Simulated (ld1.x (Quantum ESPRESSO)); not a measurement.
**A PAW potential for carbon, from input to tests**

Do these settings give a usable potential? It is generated, then checked for transferability, scattering, ghosts and hardness.

Program: ld1.x (Quantum ESPRESSO) 7.5. Reference atom: PBE, scalar-relativistic, spherical and spin-unpolarised. All values are calculated.

## 1. The atom and the settings

Typed settings, in words:

* element: carbon (C, Z = 6)
* type: PAW
* frozen core: [He]
* valence charge: 4
* reference configuration: 2s2 2p2
* partial waves: 2s (bound): rcut 0.95, rcutus 1.15 bohr; 2s channel at 0.05 Ry: rcut 0.95, rcutus 1.15 bohr; 2p (bound): rcut 3.00, rcutus 3.20 bohr; 2p channel at 0.25 Ry: rcut 3.00, rcutus 3.20 bohr; 3d channel at 0.35 Ry: rcut 2.00, rcutus 2.30 bohr; 3d channel at 1.15 Ry: rcut 2.00, rcutus 2.30 bohr
* local potential: all-electron potential smoothed inside 1.55 bohr (lloc = -1)
* core correction: Bessel-smoothed model core inside 1.05 bohr
* augmentation charge: BG, radius 1.00 bohr

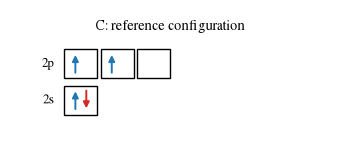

The outer shells as boxes. The arrows follow Hund's rule for the drawing; the calculation itself is spin-unpolarised.

An earlier all-electron run gives the scale for the radii.

All-electron outer shells of the reference configuration (PBE, scalar-relativistic, ld1.x):

| shell | level (eV) | outermost node (bohr) | outermost maximum (bohr) |
| --- | --- | --- | --- |
| 1s | -273.38 | – | 0.17 |
| 2s | -13.75 | 0.38 | 1.22 |
| 2p | -5.29 | – | 1.20 |

## 2. Generating the potential

C.in

```
 &input
   title='C', zed=6., rel=1, dft='PBE', iswitch=3,
   config='[He] 2s2 2p2 3d-2',
   nld=3, rlderiv=3.50, eminld=-3.0, emaxld=5.0, deld=0.02
 /
 &inputp
   pseudotype=3, lpaw=.true., tm=.true., lloc=-1, rcloc=1.55,
   nlcc=.true., new_core_ps=.true., rcore=1.05,
   which_augfun='BG', rmatch_augfun=1.00,
   file_pseudopw='C.UPF', file_wfcaegen='ae.wfc', file_wfcncgen='nc.wfc', file_beta='beta', file_chi='chi', file_wfcusgen='us.wfc'
 /
6
2S  1  0   2.00   0.00  0.95  1.15  0.0
2S  1  0   0.00   0.05  0.95  1.15  0.0
2P  2  1   2.00   0.00  3.00  3.20  0.0
2P  2  1   0.00   0.25  3.00  3.20  0.0
3D  3  2  -2.00   0.35  2.00  2.30  0.0
3D  3  2  -2.00   1.15  2.00  2.30  0.0
 &test
   configts(1)='2s2 2p2'
 /
```

Run with:

```
ld1.x < C.in > C.out
```

Output in C.out (without the banner and most projector matrices):

```text
     Program LD1 v.7.5
     --------------------------- All-electron run ----------------------------

     C
     scalar relativistic calculation

     atomic number is  6.00
     dft =PBE   lsd =0 sic =0 latt =0  beta=0.20 tr2=1.0E-14
     Exchange-correlation= PBE
                           (   1   4   3   4   0   0   0)
     mesh =1073 r(mesh) = 100.30751 a.u. xmin = -7.00 dx = 0.01250
     1 Ry =  13.60569312 eV, c = 137.03599908

     n l     nl                  e(Ry)          e(Ha)          e(eV)
     1 0     1S 1( 2.00)       -20.0931       -10.0465      -273.3801
     2 0     2S 1( 2.00)        -1.0107        -0.5053       -13.7509
     2 1     2P 1( 2.00)        -0.3885        -0.1942        -5.2856

     final scf error:  7.5E-15 reached in  29 iterations

     Etot =     -75.529949 Ry,     -37.764975 Ha,   -1027.637314 eV

     Ekin =      75.328024 Ry,      37.664012 Ha,    1024.889976 eV
     Encl =    -176.093472 Ry,     -88.046736 Ha,   -2395.873743 eV
     Eh   =      35.391585 Ry,      17.695793 Ha,     481.527051 eV
     Exc  =     -10.156087 Ry,      -5.078043 Ha,    -138.180598 eV

     normalization and overlap integrals

     s(1S/1S) =  1.000000  <r> =   0.2706  <r2> =    0.0993  r(max) =   0.1730
     s(2S/2S) =  1.000000  <r> =   1.5715  <r2> =    2.9912  r(max) =   1.2162
     s(2P/2P) =  1.000000  <r> =   1.7999  <r2> =    4.2589  r(max) =   1.2011

     ------------------------ End of All-electron run ------------------------

     --------------------- Generating PAW atomic setup --------------------

      Generating local potential from pseudized AE potential:
      Matching radius rcloc =   1.5500

      Local pseudo, rcloc= 1.542 Estimated cut-off energy=    10.20 Ry

      Computing core charge for nlcc:

       r > 1.06 : true rho core
      Core charge pseudized with two Bessel functions
      Integrated core pseudo-charge :   0.11
      Wfc-us  2S rcutus= 1.143  Estimated cut-off energy=    33.56 Ry
      Wfc-us  2S rcutus= 1.143  Estimated cut-off energy=    35.35 Ry
      Wfc-us  2P rcutus= 3.184  Estimated cut-off energy=     8.06 Ry
      Wfc-us  2P rcutus= 3.184  Estimated cut-off energy=    15.87 Ry
      Wfc-us  3D rcutus= 2.301  Estimated cut-off energy=    19.52 Ry
      Wfc-us  3D rcutus= 2.301  Estimated cut-off energy=    20.44 Ry

     Required augmentation: BG   radius:    1.000000
     Message from routine us2paw:
     WARNING: using Bloechl style augmentation functions is not a good idea, as analytical overlap are not implemented in pwscf: use BESSEL or GAUSS instead.
     Message from routine us2paw:
     WARNING: using Bloechl style augmentation functions is not a good idea, as analytical overlap are not implemented in pwscf: use BESSEL or GAUSS instead.
     Message from routine us2paw:
     WARNING: using Bloechl style augmentation functions is not a good idea, as analytical overlap are not implemented in pwscf: use BESSEL or GAUSS instead.
     Message from routine us2paw:
     WARNING: using Bloechl style augmentation functions is not a good idea, as analytical overlap are not implemented in pwscf: use BESSEL or GAUSS instead.
     [... 1 repeated line left out ...]
     WARNING: using Bloechl style augmentation functions is not a good idea, as analytical overlap are not implemented in pwscf: use BESSEL or GAUSS instead.
     [... 1 repeated line left out ...]
     WARNING: using Bloechl style augmentation functions is not a good idea, as analytical overlap are not implemented in pwscf: use BESSEL or GAUSS instead.
     [... 1 repeated line left out ...]
     WARNING: using Bloechl style augmentation functions is not a good idea, as analytical overlap are not implemented in pwscf: use BESSEL or GAUSS instead.
     [... 1 repeated line left out ...]
     WARNING: using Bloechl style augmentation functions is not a good idea, as analytical overlap are not implemented in pwscf: use BESSEL or GAUSS instead.
     [... 1 repeated line left out ...]
     WARNING: using Bloechl style augmentation functions is not a good idea, as analytical overlap are not implemented in pwscf: use BESSEL or GAUSS instead.
     [... 1 repeated line left out ...]
     WARNING: using Bloechl style augmentation functions is not a good idea, as analytical overlap are not implemented in pwscf: use BESSEL or GAUSS instead.
     [... 1 repeated line left out ...]
     WARNING: using Bloechl style augmentation functions is not a good idea, as analytical overlap are not implemented in pwscf: use BESSEL or GAUSS instead.
     [... 1 repeated line left out ...]
     WARNING: using Bloechl style augmentation functions is not a good idea, as analytical overlap are not implemented in pwscf: use BESSEL or GAUSS instead.
     [... 1 repeated line left out ...]
     WARNING: using Bloechl style augmentation functions is not a good idea, as analytical overlap are not implemented in pwscf: use BESSEL or GAUSS instead.
     [... 1 repeated line left out ...]
     WARNING: using Bloechl style augmentation functions is not a good idea, as analytical overlap are not implemented in pwscf: use BESSEL or GAUSS instead.
     [... 1 repeated line left out ...]
     WARNING: using Bloechl style augmentation functions is not a good idea, as analytical overlap are not implemented in pwscf: use BESSEL or GAUSS instead.
     [... 1 repeated line left out ...]
     WARNING: using Bloechl style augmentation functions is not a good idea, as analytical overlap are not implemented in pwscf: use BESSEL or GAUSS instead.
     [... 1 repeated line left out ...]
     WARNING: using Bloechl style augmentation functions is not a good idea, as analytical overlap are not implemented in pwscf: use BESSEL or GAUSS instead.
     [... 1 repeated line left out ...]
     WARNING: using Bloechl style augmentation functions is not a good idea, as analytical overlap are not implemented in pwscf: use BESSEL or GAUSS instead.
     [... 1 repeated line left out ...]
     WARNING: using Bloechl style augmentation functions is not a good idea, as analytical overlap are not implemented in pwscf: use BESSEL or GAUSS instead.
     [... 1 repeated line left out ...]
     WARNING: using Bloechl style augmentation functions is not a good idea, as analytical overlap are not implemented in pwscf: use BESSEL or GAUSS instead.
     [... 1 repeated line left out ...]
     WARNING: using Bloechl style augmentation functions is not a good idea, as analytical overlap are not implemented in pwscf: use BESSEL or GAUSS instead.
     [... 1 repeated line left out ...]
     WARNING: using Bloechl style augmentation functions is not a good idea, as analytical overlap are not implemented in pwscf: use BESSEL or GAUSS instead.
     [... 1 repeated line left out ...]
     WARNING: using Bloechl style augmentation functions is not a good idea, as analytical overlap are not implemented in pwscf: use BESSEL or GAUSS instead.
     [... 1 repeated line left out ...]
     WARNING: using Bloechl style augmentation functions is not a good idea, as analytical overlap are not implemented in pwscf: use BESSEL or GAUSS instead.
     [... 1 repeated line left out ...]
     WARNING: using Bloechl style augmentation functions is not a good idea, as analytical overlap are not implemented in pwscf: use BESSEL or GAUSS instead.
     Gaussians generated with zeta:    30.250000

     Estimated PAW energy =  -17.765829 Ryd

     The PAW screened D coefficients
     0.68080     0.65559     0.00000     0.00000     0.00000     0.00000
     0.65559     0.63107     0.00000     0.00000     0.00000     0.00000
     0.00000     0.00000    -0.36199    -0.04113     0.00000     0.00000
     0.00000     0.00000    -0.04113    -0.60685     0.00000     0.00000
     0.00000     0.00000     0.00000     0.00000    -0.00482    -0.00595
     0.00000     0.00000     0.00000     0.00000    -0.00595    -0.00519

     The PAW descreened D coefficients (US)
     0.68083     0.62280     0.00000     0.00000     0.00000     0.00000
     0.62280     0.57360     0.00000     0.00000     0.00000     0.00000
     0.00000     0.00000     4.86472    -0.18797     0.00000     0.00000
     0.00000     0.00000    -0.18797    -5.11593     0.00000     0.00000
     0.00000     0.00000     0.00000     0.00000    -0.00582     0.00827
     0.00000     0.00000     0.00000     0.00000     0.00827     0.02897

     ------------------- End of pseudopotential generation -------------------

     [... the all-electron block is printed once more ...]


     Computing logarithmic derivative in   3.49737
     Computing logarithmic derivative in   3.49737
     Computing the partial wave expansion
     R is outside the sphere for l=    0 j= 0.00
     R is outside the sphere for l=    0 j= 0.00
     R is outside the sphere for l=    1 j= 0.00
     R is outside the sphere for l=    1 j= 0.00
     R is outside the sphere for l=    2 j= 0.00
     R is outside the sphere for l=    2 j= 0.00

     ---------------------- Testing the pseudopotential ----------------------

     C
     scalar relativistic calculation

     atomic number is  6.00   valence charge is  4.00
     dft = SLA  PW   PBX  PBC   lsd =0 sic =0 latt =0  beta=0.20 tr2=1.0E-14
     mesh =1073 r(mesh) = 100.30751 xmin = -7.00 dx = 0.01250

     n l     nl             e AE (Ry)        e PS (Ry)    De AE-PS (Ry)
     1 0     2S   1( 2.00)       -1.01067       -1.01067        0.00000
     2 1     2P   1( 2.00)       -0.38849       -0.38848       -0.00000

     eps = 2.0E-15  iter =  9

     Etot =     -75.529949 Ry,     -37.764975 Ha,   -1027.637314 eV
     Etotps =   -17.765839 Ry,      -8.882919 Ha,    -241.716547 eV

     Ekin =      11.490158 Ry,       5.745079 Ha,     156.331569 eV
     Encl =     -27.864982 Ry,     -13.932491 Ha,    -379.122388 eV
     Ehrt =       8.765072 Ry,       4.382536 Ha,     119.254879 eV
     Ecxc =     -10.156087 Ry,      -5.078044 Ha,    -138.180608 eV
     (Ecc =      -0.082261 Ry,      -0.041131 Ha,      -1.119220 eV)

     ---------------------- End of pseudopotential test ----------------------
```

Wall time 1 s (1 thread of Neoverse-V2, shared host). This counts the later configuration tests of the new file too.

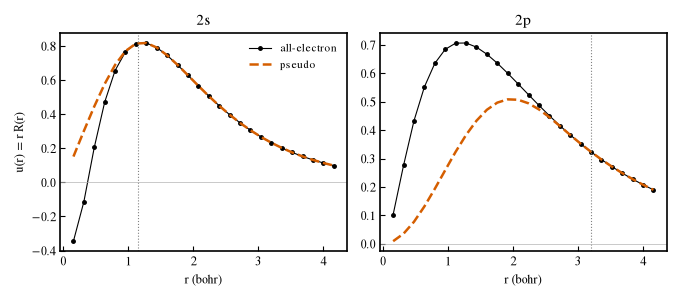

Bound waves of the atom and their pseudo partners (2s, 2p), with the matching radii dotted. The curves join 26 sampled radii.

## 3. Testing the new file in other configurations

C.test.in

```
 &input
   title='C', zed=6., rel=1, dft='PBE', iswitch=2,
   config='[He] 2s2 2p2 3d-2'
 /
 &test
   file_pseudo='C.UPF', nconf=8,
   configts(1)='2s2 2p2',
   configts(2)='2s2 2p1',
   configts(3)='2s2 2p0',
   configts(4)='2s1 2p0',
   configts(5)='2s0 2p4',
   configts(6)='2s2 2p2.3',
   configts(7)='2s2 2p1.5',
   configts(8)='2s1 2p3'
 /
```

Run with:

```
ld1.x < C.test.in > C.test.out
```

C.test.out, the pseudopotential blocks:

```text
     ---------------------- Testing the pseudopotential ----------------------

     C
     scalar relativistic calculation

     atomic number is  6.00   valence charge is  4.00
     dft =SLA  PW   PBX  PBC   lsd =0 sic =0 latt =0  beta=0.20 tr2=1.0E-14
     mesh =1073 r(mesh) = 100.30751 xmin = -7.00 dx = 0.01250

     n l     nl             e AE (Ry)        e PS (Ry)    De AE-PS (Ry)
     1 0     2S   1( 2.00)       -1.01067       -1.01067        0.00000
     2 1     2P   1( 2.00)       -0.38849       -0.38848       -0.00000

     eps = 2.0E-15  iter =  9

     Etot =     -75.529950 Ry,     -37.764975 Ha,   -1027.637315 eV
     Etotps =   -17.765839 Ry,      -8.882919 Ha,    -241.716547 eV

     Ekin =      11.490158 Ry,       5.745079 Ha,     156.331569 eV
     Encl =     -27.864982 Ry,     -13.932491 Ha,    -379.122387 eV
     Ehrt =       8.765072 Ry,       4.382536 Ha,     119.254879 eV
     Ecxc =     -10.156087 Ry,      -5.078044 Ha,    -138.180608 eV
     (Ecc =      -0.082261 Ry,      -0.041131 Ha,      -1.119220 eV)

     ---------------------- End of pseudopotential test ----------------------
```

7 tests gave no usable energy difference (2s2 2p1; 2s2 2p0; 2s1 2p0; 2s0 2p4; others); the test run stopped with "negative rho".

## 4. Logarithmic derivatives

Taken from the files of the generation run. The phase is arctan(r·u′/u) with u = r·R, unwrapped, with energies in Ry. A pole is an energy at which the radial function vanishes at the test radius. The pseudo phase is shifted by a multiple of π to meet the all-electron one at the reference energy. Levels narrower than the energy grid can be missing from the poles. Left out: p, where the overlap operator is not positive , so their phases aren't trusted. The last column is the largest difference on the grid between −1 and +1 Ry.

| channel | radius (bohr) | reference (Ry) | poles AE | poles PS | window around the reference with phases within 0.05 rad (Ry) | largest difference near zero (rad) |
| --- | --- | --- | --- | --- | --- | --- |
| s | 3.50 | -1.01 | -0.95, 2.06 | -0.95, 2.06 | the whole range | 0.000 |
| d | 3.50 | 0.35 | 1.73 | 1.73 | the whole range | 0.000 |

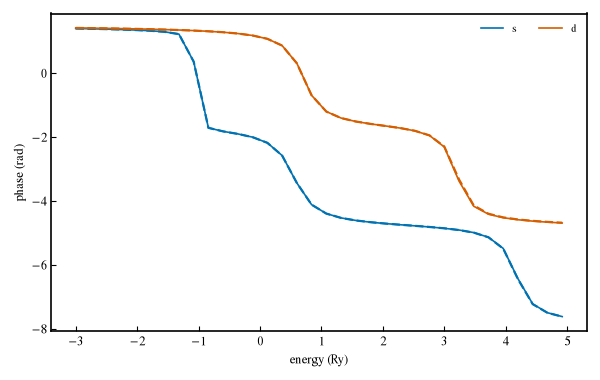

All-electron (solid) and pseudo (dashed) phases against energy.

## 5. Plane-wave convergence, by spherical Bessel functions

This step uses the generator's waves and projectors in a separate script. Basis: spherical Bessel functions vanishing at 20 bohr, q² up to the cutoff; potential fixed at the reference.

No cutoffs are read. The overlap operator is not positive in p (lowest eigenvalue -0.681), so the test is not defined there. The ghost test is not conclusive.

## 6. Summary of results

| quantity | value |
| --- | --- |
| cutoffs | not determined |
| bound ghosts | not determined |
| configuration tests | no usable energy difference |
| largest phase difference near zero energy, channels read | 0.000 rad |
| lowest eigenvalue of the overlap (Bessel basis) | -0.681 (p) |

In words: The overlap operator is not positive definite in p, so a plane-wave run would break down once the basis is large enough. The test run broke off, so later configurations gave nothing; no test gave an energy difference. No cutoffs are read. Ghosts could not be judged. Near zero energy the phases of the channels with partial waves that could be evaluated agree within 0.001 rad. All of this concerns the isolated atom, not yet a solid.
